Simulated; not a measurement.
## Single-point calculation of Re

Re (I4₁/amd, 2 atoms in the cell), set up with DFT, PBE, all-electron PAW with datasets made for the crystal, scalar-relativistic.

It belongs to a series of runs on one base structure; here: volume scaled by 1, crystal datasets.

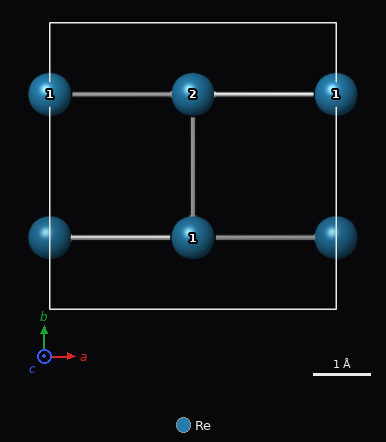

The structure as given in the input (ball-and-stick view of the cell 2 times as large as that of the calculation, set on its symmetry axes, along the c axis; atoms are numbered from 1 in the order of the input). Near neighbours in the crystal (not all of them lie inside the picture): Re has 6 Re at 2.60 Å.

Input file:
```yaml
crystal:
  lattice:
    - [-2.5184255564, 2.5184255564, 1.3020871887]
    - [2.5184255564, -2.5184255564, 1.3020871887]
    - [2.5184255564, 2.5184255564, -1.3020871887]
  atoms:
    - { symbol: Re, position: [-0.375, -0.125, -0.25] }
    - { symbol: Re, position: [0.375, 0.125, 0.25] }
kpoints:
  mp_grid: { grid: [18, 18, 18] }
scf:
  occupations: { method: fermi_dirac, width: 0.1 }
hamiltonian:
  xc: pbe
  pseudopotentials: { kind: all_electron, datasets: crystal }
output:
  forces: true
  stress: true
  eigenvalues: true
```

Run on 1 thread of Arm Neoverse V1, 24 GiB of memory available, shared host.

Run as:
```bash
dft run input.yaml --threads 1 --pin off --max-ram 2048MiB --backend cpu --events-out ev --progress --plain --runs-dir out
```

What the program printed:
```
hamiltonian.pseudopotentials.datasets: crystal makes datasets for this crystal and solves the spheres of its atoms anew in each pass: cutoff 300.0 eV, the density's 1200.0 eV; recipe cf0ed88394a8.33, for an error of 0.50 meV an atom under PBE, 1.0 meV for the cell; an energy difference from a run of another recipe may be off by several times the error for the cell, under r2SCAN by more, where some 0.1 meV an atom stays at smaller errors; Re in spheres of 1.296 Å, 15 of its electrons in bands, 14 on its site; only band paths and densities of states list, in semicore columns, the levels of the semicore shells that are solved separately: 4f of Re
band count auto-derived: 21 (N_el = 30.0; filled up to band 15; 19 by the electrons, moments and atoms)
Engine: dft, aarch64-unknown-linux-gnu
Pseudopotentials: kind: all_electron
Pseudopotential: Re, paw, valence charge 29, recommended cutoff 300 eV (normal), crystal/all_electron/pbe/scalar/gaussian/Re, Koelling and Harmon's equation, gaussian nucleus
Functional definition: PBE
  parameter kappa = 0.804
  parameter beta = 0.06672455060314922
  exchange = pbe_x(kappa = kappa, mu = beta*pi^2/3)
  correlation = pbe_c(beta = beta)
Error: memory limit exceeded: the `scf loop` phase needs 3.41 GiB against the run's memory maximum of 2.00 GiB; largest carriers: site augmentations 2.92 GiB, unmodelled-tail allowance 0.28 GiB, ion tables 0.11 GiB, wavefunctions 0.06 GiB, density mixer 0.02 GiB; this run sums exchange and correlation above basis.xc_grid: 1 (its plan line states the level, which a resume's fixed deck keeps): xc box scratch, where this phase holds it, is freed by typing basis.xc_grid: 1 where that is served, the dense box, on which forces and the stress change with where the atoms sit on the grid; above 1 it holds sets of fields, each of the dense FFT grid's size, one where xc_sum_sets_ram_shed is told, and more where that grid is small for the threads, which a lower --threads can ease, or where more sets divide its points along the first axis more evenly among the threads; basis.xc_grid: 2 can take less where it holds more than four sets; beside a kernel that the sum folds it holds no such fields, which stand under nonlocal-correlation fold; on files that bring a core charge a lower level frees more under converged xc re-evaluation or converged xc re-evaluation excess, where this phase holds it, and far more under ion tables or, behind the SCF, source scf tables, which hold that charge on the exchange–correlation grid, the cube of the level in points for each point of the dense grid (where the key is left out runs that use forces, runs that use the stress, dielectric runs by a finite field, finite-displacement phonons, runs of phonons.displacement_patterns under a GGA or a meta-GGA, phonons by method: dfpt, dielectric runs by the response, runs on support functions, runs on PAW files under a meta-GGA or a hybrid on one, runs at kind: all_electron or under a hybrid on a GGA, runs under a text's formulas of a gradient, and runs on PAW files that evaluate rPW86 or Becke's exchange or LYP's correlation can take a finer level, which can go by the root key accuracy; a number is taken as typed; a frozen pass over a finer state takes that state's level too); a lower level also moves a phonon response's frequencies, a U that a linear-response series measures and a field's Born charges, by the response (dielectric, § Limitations, in the input reference) or by a finite field; with basis.ecutrho_ratio left out a phonons.method: dfpt run under a GGA can take a denser grid at level 1, and more memory; under checkpoint.post_process_only, output.atomic_orbital_hamiltonian's pass stands at its saved state's level: that level is lowered only in the run that saves the state, and a lower --threads takes less chiefly on a dense grid that is small for the threads; these 21 bands are the automatic count; the count by the electrons, moments and atoms is 19; an scf.n_extra_bands on which a cell solves 19 bands in all can need less memory (or more, where it leaves more of the atoms' orbitals to be made) and can leave out the levels over it with their charge, which can shift the free energy and, with no warning, what is differenced from one; wavefunction blocks cannot be spilled: a run that solves its atoms' spheres anew in each pass reads every wavefunction block at once
with nothing else changed it takes a maximum of at least 3.41 GiB, with nothing to spare, and 3.75 GiB leaves up to a tenth: --max-ram 3.75GiB where that set the maximum, else more of the term that did, and with no share typed, where 3.75 GiB is over 0.88 of the host's memory or its container's limit, a share of 0.88 or more that holds the maximum too (--max-ram-frac F), where one does; The budget is ten elevenths of this run's memory maximum, which was set by `override`, `--max-ram`. Only more of that lifts it, as far as the next of its terms, where there is one: `probe`, the memory found free on the host or within its container's limit (plus what this process already holds); `hard-limit-fraction`, `--max-ram-frac`'s share of the host's memory or its container's limit, at most the whole. Or run on fewer --threads (every phase holds memory for each worker), or reduce the deck (k-points, bands, cutoff, basis.xc_grid; a resume cannot: its deck is fixed); --dry-run prints the memory plan (there is none under scf.eigensolver.kind: dense, nor of a phonons: deck that is refused for the q-mesh of its integrals; under relax.cell it leaves out what runs after the relaxation; the manual's page Python interface lists what else it leaves out, under The engine at run.memory_plan())
```

What the run reported:

- outcome: refused by the program
- space group (tolerance 0.01 Å): I4₁/amd (141)

The program refused the input: “memory limit exceeded: the `scf loop` phase needs 3.41 GiB against the run's memory maximum of 2.00 GiB; largest carriers: site augmentations 2.92 GiB, unmodelled-tail allowance 0.28 GiB, ion tables 0.11 GiB, wavefunctions 0.06 GiB, density mixer 0.02 GiB …”
